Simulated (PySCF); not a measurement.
**Geometry relaxation, with input and output: C13H5F5O2Ru (part 3 of 3)**

The same run, continued: C13H5F5O2Ru (RuCp(CO)2(C6F5)); PBE0-D3(BJ)/def2-SVP geometry optimisation, gas phase (PySCF 2.14.0). It belongs to a series of runs on one base structure; here: ligand: Me to C6F5.

### Trajectory as extended XYZ, continued
```
26
Properties=species:S:1:pos:R:3:forces:R:3 step=16 energy=-33768.18352
Ru    0.6890    1.0837    0.2543    0.0018  -0.0101   0.0070
C    -0.3389    1.1481    2.2569    0.0008   0.0138   0.0101
C     0.7542    2.0815    2.2644   -0.0311  -0.0214  -0.0150
C     1.9570    1.3520    2.0886    0.0391  -0.0026   0.0081
C     1.6220   -0.0403    1.9714   -0.0155  -0.0039   0.0160
C     0.2108   -0.1523    2.0928    0.0034   0.0143  -0.0146
H    -1.3929    1.3874    2.3856    0.0058  -0.0004  -0.0045
H     0.6686    3.1596    2.3925    0.0148  -0.0031   0.0075
H     2.9632    1.7690    2.0648   -0.0178   0.0028  -0.0075
H     2.3207   -0.8647    1.8445    0.0033   0.0036  -0.0119
H    -0.3613   -1.0760    2.0214    0.0048  -0.0029   0.0051
C     2.0373    1.0485   -1.0292   -0.0546   0.0246   0.0420
O     2.8831    1.0489   -1.7992    0.0533  -0.0024  -0.0380
C    -0.1672    2.4596   -0.6607   -0.0065  -0.0028  -0.0157
O    -0.6675    3.3493   -1.1787   -0.0008  -0.0046   0.0072
C    -0.3476   -0.3525   -0.8243    0.0134  -0.0167   0.0112
C    -1.7179   -0.2711   -1.0586   -0.0387  -0.0009  -0.0125
F    -2.4073    0.8132   -0.6921   -0.0034   0.0053   0.0042
C    -2.4464   -1.2943   -1.6657    0.0254   0.0137   0.0156
F    -3.7494   -1.1696   -1.8669   -0.0046   0.0066   0.0034
C    -1.7949   -2.4638   -2.0473    0.0125  -0.0080  -0.0036
F    -2.4676   -3.4490   -2.6178   -0.0029  -0.0089  -0.0038
C    -0.4262   -2.5884   -1.8230   -0.0023  -0.0258  -0.0149
F     0.2008   -3.7017   -2.1748   -0.0058   0.0110   0.0024
C     0.2650   -1.5416   -1.2172   -0.0257   0.0263  -0.0004
F     1.5718   -1.7295   -1.0118    0.0313  -0.0077   0.0024
26
Properties=species:S:1:pos:R:3:forces:R:3 step=17 energy=-33768.18381
Ru    0.6859    1.0824    0.2551   -0.0123   0.0176   0.0197
C    -0.3327    1.1445    2.2635    0.0070   0.0163   0.0000
C     0.7573    2.0812    2.2649   -0.0057  -0.0174  -0.0146
C     1.9620    1.3557    2.0837    0.0212  -0.0002  -0.0071
C     1.6310   -0.0375    1.9680   -0.0064  -0.0009   0.0086
C     0.2207   -0.1537    2.0962    0.0051  -0.0087  -0.0177
H    -1.3867    1.3813    2.3956    0.0016  -0.0041  -0.0002
H     0.6713    3.1593    2.3923    0.0039  -0.0019   0.0092
H     2.9660    1.7766    2.0510   -0.0107   0.0041   0.0016
H     2.3326   -0.8585    1.8347   -0.0027  -0.0014  -0.0038
H    -0.3474   -1.0800    2.0267   -0.0021  -0.0004   0.0081
C     2.0282    1.0570   -1.0340   -0.0116   0.0054   0.0069
O     2.8717    1.0618   -1.8072    0.0158   0.0028  -0.0060
C    -0.1807    2.4573   -0.6517   -0.0057   0.0052  -0.0177
O    -0.6865    3.3485   -1.1618    0.0035  -0.0145   0.0059
C    -0.3499   -0.3557   -0.8219    0.0113  -0.0108   0.0093
C    -1.7211   -0.2764   -1.0521   -0.0274  -0.0004  -0.0038
F    -2.4125    0.8046   -0.6789    0.0028  -0.0018   0.0016
C    -2.4486   -1.2988   -1.6611    0.0188   0.0151   0.0141
F    -3.7525   -1.1752   -1.8571   -0.0060  -0.0030  -0.0021
C    -1.7954   -2.4652   -2.0500   -0.0012  -0.0068  -0.0051
F    -2.4677   -3.4497   -2.6226    0.0003  -0.0031  -0.0010
C    -0.4259   -2.5875   -1.8305    0.0001  -0.0169  -0.0089
F     0.2025   -3.6976   -2.1895   -0.0021   0.0090   0.0027
C     0.2646   -1.5416   -1.2217   -0.0264   0.0225  -0.0031
F     1.5725   -1.7270   -1.0214    0.0287  -0.0056   0.0036
26
Properties=species:S:1:pos:R:3:forces:R:3 step=18 energy=-33768.18414
Ru    0.6845    1.0830    0.2546   -0.0137   0.0198   0.0115
C    -0.3181    1.1394    2.2712    0.0028   0.0100  -0.0026
C     0.7719    2.0756    2.2664    0.0135  -0.0027  -0.0060
C     1.9754    1.3507    2.0737   -0.0062  -0.0023  -0.0104
C     1.6430   -0.0419    1.9565    0.0057  -0.0011  -0.0005
C     0.2336   -0.1583    2.0951    0.0054  -0.0116  -0.0098
H    -1.3709    1.3761    2.4118   -0.0018  -0.0033   0.0025
H     0.6892    3.1533    2.3994   -0.0057  -0.0009   0.0055
H     2.9782    1.7731    2.0329    0.0022   0.0022   0.0046
H     2.3432   -0.8622    1.8124   -0.0038  -0.0039   0.0013
H    -0.3346   -1.0847    2.0279   -0.0040   0.0024   0.0055
C     2.0183    1.0630   -1.0429    0.0277  -0.0061  -0.0193
O     2.8587    1.0690   -1.8200   -0.0193   0.0072   0.0221
C    -0.1901    2.4581   -0.6445   -0.0042   0.0047  -0.0058
O    -0.7001    3.3493   -1.1501    0.0019  -0.0099  -0.0008
C    -0.3565   -0.3542   -0.8184   -0.0023  -0.0009   0.0041
C    -1.7290   -0.2747   -1.0438   -0.0052  -0.0012   0.0050
F    -2.4199    0.8046   -0.6652    0.0056  -0.0022   0.0010
C    -2.4571   -1.2962   -1.6527    0.0029  -0.0036  -0.0004
F    -3.7619   -1.1736   -1.8446   -0.0002  -0.0017  -0.0003
C    -1.8045   -2.4613   -2.0478   -0.0043  -0.0027  -0.0024
F    -2.4782   -3.4448   -2.6208    0.0018   0.0039   0.0020
C    -0.4343   -2.5835   -1.8330    0.0015   0.0014   0.0010
F     0.1940   -3.6917   -2.1970    0.0020  -0.0006  -0.0009
C     0.2572   -1.5384   -1.2233   -0.0066   0.0036  -0.0071
F     1.5665   -1.7237   -1.0276    0.0044  -0.0005   0.0003
26
Properties=species:S:1:pos:R:3:forces:R:3 step=19 energy=-33768.18453
Ru    0.6816    1.0846    0.2552   -0.0112   0.0148   0.0048
C    -0.3180    1.1372    2.2732   -0.0027   0.0037  -0.0043
C     0.7700    2.0754    2.2675    0.0227   0.0056   0.0021
C     1.9747    1.3534    2.0724   -0.0182  -0.0015  -0.0117
C     1.6450   -0.0398    1.9545    0.0118  -0.0017  -0.0096
C     0.2361   -0.1593    2.0945    0.0044  -0.0108  -0.0003
H    -1.3711    1.3712    2.4153   -0.0033  -0.0018   0.0043
H     0.6865    3.1527    2.4034   -0.0114  -0.0002   0.0014
H     2.9759    1.7790    2.0297    0.0093  -0.0011   0.0060
H     2.3465   -0.8584    1.8068   -0.0031  -0.0045   0.0050
H    -0.3300   -1.0871    2.0284   -0.0047   0.0037   0.0020
C     2.0166    1.0709   -1.0412    0.0382  -0.0104  -0.0266
O     2.8600    1.0814   -1.8152   -0.0325   0.0060   0.0279
C    -0.1985    2.4559   -0.6447    0.0002  -0.0005   0.0032
O    -0.7123    3.3440   -1.1518   -0.0015  -0.0017  -0.0054
C    -0.3571   -0.3552   -0.8169   -0.0067   0.0052  -0.0012
C    -1.7309   -0.2799   -1.0376    0.0124  -0.0039   0.0097
F    -2.4243    0.7955   -0.6524    0.0039  -0.0026   0.0001
C    -2.4566   -1.3020   -1.6476   -0.0091  -0.0098  -0.0076
F    -3.7626   -1.1837   -1.8353    0.0025  -0.0017   0.0001
C    -1.8010   -2.4633   -2.0496   -0.0063   0.0025   0.0009
F    -2.4732   -3.4471   -2.6239    0.0019   0.0054   0.0025
C    -0.4299   -2.5813   -1.8396    0.0016   0.0124   0.0066
F     0.2015   -3.6856   -2.2096    0.0040  -0.0048  -0.0028
C     0.2595   -1.5354   -1.2283    0.0101  -0.0069  -0.0063
F     1.5704   -1.7172   -1.0372   -0.0124   0.0046  -0.0011
26
Properties=species:S:1:pos:R:3:forces:R:3 step=20 energy=-33768.18485
Ru    0.6791    1.0863    0.2550    0.0001   0.0011  -0.0040
C    -0.3070    1.1330    2.2794    0.0000  -0.0071  -0.0030
C     0.7811    2.0709    2.2690    0.0204   0.0124   0.0101
C     1.9845    1.3493    2.0636   -0.0202   0.0034  -0.0057
C     1.6540   -0.0435    1.9441    0.0051   0.0016  -0.0134
C     0.2461   -0.1630    2.0931   -0.0037  -0.0066   0.0096
H    -1.3592    1.3659    2.4298   -0.0010   0.0004   0.0040
H     0.6986    3.1475    2.4108   -0.0097   0.0009  -0.0032
H     2.9851    1.7758    2.0162    0.0107  -0.0039   0.0038
H     2.3538   -0.8622    1.7887   -0.0008  -0.0019   0.0059
H    -0.3209   -1.0904    2.0297   -0.0033   0.0014  -0.0032
C     2.0090    1.0782   -1.0467    0.0257  -0.0046  -0.0145
O     2.8509    1.0933   -1.8221   -0.0229   0.0017   0.0168
C    -0.2084    2.4561   -0.6401    0.0042  -0.0077   0.0093
O    -0.7265    3.3417   -1.1469   -0.0059   0.0087  -0.0089
C    -0.3624   -0.3537   -0.8139   -0.0083   0.0085  -0.0048
C    -1.7378   -0.2818   -1.0264    0.0255  -0.0045   0.0118
F    -2.4318    0.7898   -0.6321   -0.0024  -0.0005  -0.0002
C    -2.4633   -1.3036   -1.6372   -0.0174  -0.0083  -0.0098
F    -3.7705   -1.1883   -1.8178    0.0042  -0.0027  -0.0002
C    -1.8063   -2.4609   -2.0483   -0.0059   0.0080   0.0046
F    -2.4789   -3.4438   -2.6234    0.0022   0.0016   0.0008
C    -0.4337   -2.5756   -1.8460    0.0000   0.0152   0.0067
F     0.1993   -3.6760   -2.2247    0.0048  -0.0068  -0.0037
C     0.2554   -1.5301   -1.2337    0.0237  -0.0154  -0.0061
F     1.5683   -1.7087   -1.0504   -0.0249   0.0051  -0.0026
26
Properties=species:S:1:pos:R:3:forces:R:3 step=21 energy=-33768.18511
Ru    0.6769    1.0870    0.2558    0.0067  -0.0014  -0.0015
C    -0.3069    1.1321    2.2814   -0.0062  -0.0058  -0.0023
C     0.7801    2.0715    2.2701    0.0088   0.0041   0.0094
C     1.9837    1.3509    2.0629   -0.0087   0.0041  -0.0027
C     1.6545   -0.0423    1.9434    0.0025  -0.0024  -0.0134
C     0.2468   -0.1634    2.0939   -0.0019   0.0038   0.0114
H    -1.3592    1.3638    2.4334    0.0001   0.0017   0.0028
H     0.6958    3.1478    2.4125   -0.0055   0.0000  -0.0040
H     2.9842    1.7780    2.0151    0.0052  -0.0053   0.0022
H     2.3547   -0.8605    1.7875    0.0016  -0.0006   0.0049
H    -0.3198   -1.0911    2.0314   -0.0007   0.0014  -0.0043
C     2.0078    1.0825   -1.0452    0.0022  -0.0002   0.0020
O     2.8505    1.1014   -1.8192   -0.0032  -0.0015  -0.0012
C    -0.2139    2.4545   -0.6398    0.0026  -0.0074   0.0051
O    -0.7342    3.3378   -1.1484   -0.0041   0.0070  -0.0048
C    -0.3624   -0.3546   -0.8132   -0.0028   0.0076  -0.0038
C    -1.7387   -0.2870   -1.0197    0.0105  -0.0067   0.0063
F    -2.4349    0.7805   -0.6181   -0.0023   0.0019   0.0007
C    -2.4632   -1.3086   -1.6323   -0.0094  -0.0079  -0.0080
F    -3.7715   -1.1975   -1.8081    0.0023   0.0024   0.0016
C    -1.8036   -2.4617   -2.0506    0.0043   0.0031   0.0043
F    -2.4743   -3.4448   -2.6275   -0.0017   0.0014   0.0001
C    -0.4298   -2.5723   -1.8539   -0.0001   0.0078   0.0018
F     0.2058   -3.6688   -2.2401    0.0001  -0.0028  -0.0023
C     0.2581   -1.5273   -1.2398    0.0156  -0.0079  -0.0031
F     1.5719   -1.7021   -1.0617   -0.0160   0.0034  -0.0012
```

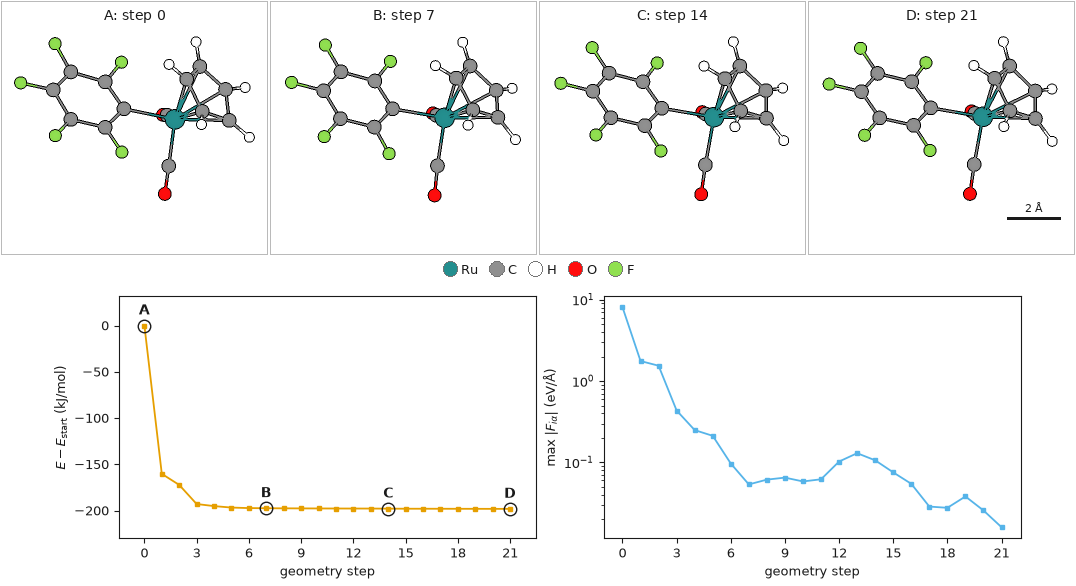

Frames of the relaxation (ball-and-stick view, seen at a tilt) above the curves, on which the letters mark them (steps are counted from 0).

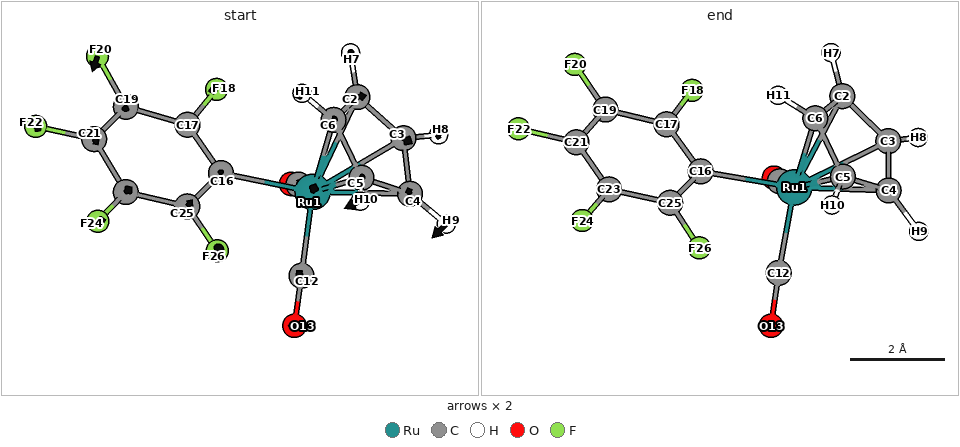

Before (left) and after (right) the relaxation, at one scale (ball-and-stick view, seen at a tilt). The black arrows give the displacements, magnified 2 times. After 21 geometry steps the energy has fallen by 198.2 kJ/mol. Largest force component: 8.1 eV/Å at the start, 0.016 eV/Å at the end. H9 moves most after the best rigid fit: 0.22 Å. By element the largest moves are H 0.22 Å, F 0.19 Å, O 0.15 Å, C 0.14 Å, Ru 0.13 Å. Distances before and after: C3–C4 1.555 → 1.418 Å, Ru1–C5 2.153 → 2.254 Å, Ru1–C14 1.955 → 1.862 Å, C16–C25 1.483 → 1.394 Å. Among the angles that change: Ru1–C4–H9 136.8° → 123.1°, Ru1–C2–H7 134.5° → 123.5°, Ru1–C5–H10 133.4° → 123.3°. (Atoms are counted from 1 in the order of the input.)

### Summary

- outcome: converged
- total energy: −1240.957924 hartree
- dipole moment: 5.57 D
- point group: C1
- wall time: 54 min (CPU time 1.9 h)
- peak memory: 4 GiB

### Remarks

The run takes a singlet; with an open-shell metal another spin state may lie lower.

Hardware used: 2 threads of Intel Xeon Platinum 8259CL. The host was shared with other jobs.
